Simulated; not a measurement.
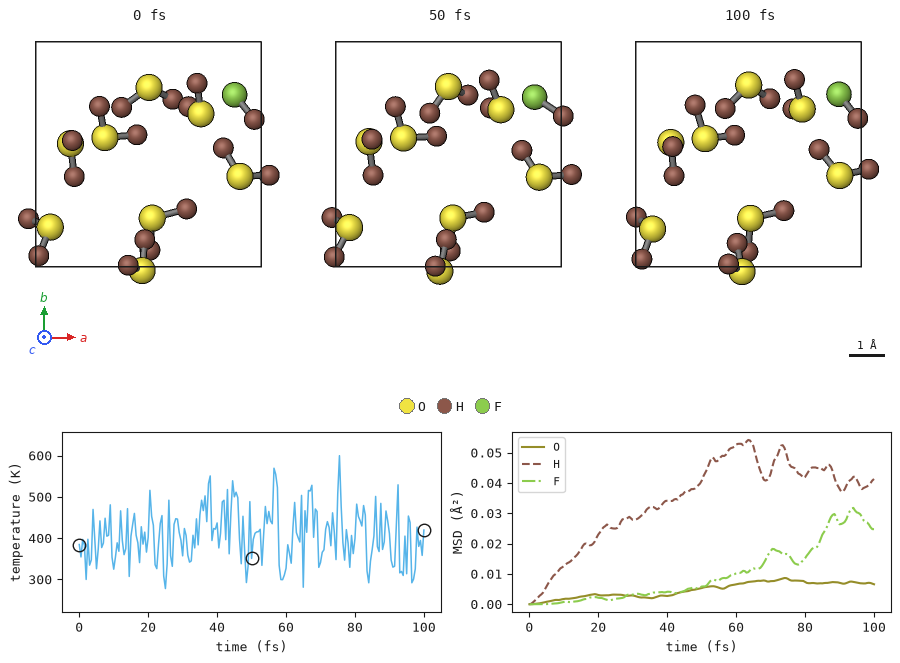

First-principles dynamics of a periodic cell with 8 H2O + 1 HF at 0.995 g/cm³, 100 fs long. It starts from the last geometry of an earlier run, with fresh velocities. Frames and the history of the run. Style: ball-and-stick. Shown: the simulation cell, along the c axis.

These are results of DFT PBE-D3(BJ), scalar-relativistic, plane waves, PAW, not measurements. Settings: plane-wave cutoff 420 eV; k-point mesh 1 × 1 × 1; Fermi-Dirac smearing 0.05 eV; low-accuracy preset; Langevin thermostat (NVT); set temperature 400 K; time step 0.5 fs; friction 1 per fs.

**What do the frames and curves show?**

Root-mean-square distances from the starting positions over the second half, with the common drift of all atoms taken out: H 0.21 Å, F 0.13 Å, O 0.08 Å. The heavy atoms stay within a fraction of a molecule's size of their starting places; so short a run doesn't tell a liquid from a solid. Over the second half the temperature averages 406 K (spread ±68 K). The potential energy still changes at the end, so equilibrium isn't shown. The potential energy in the second half lies on average 5.0 meV per atom above the first frame. The friction is so strong that the slow modes are overdamped, and the motion no longer resembles free dynamics.

Limits of the set-up: the program's low-accuracy preset was used; the periodic images lie only 6.5 Å apart, so the values are limited by the cell's size.

Cost: 5.1 min on 1 thread of Arm Neoverse V1 (shared host), peak memory 0.35 GiB.
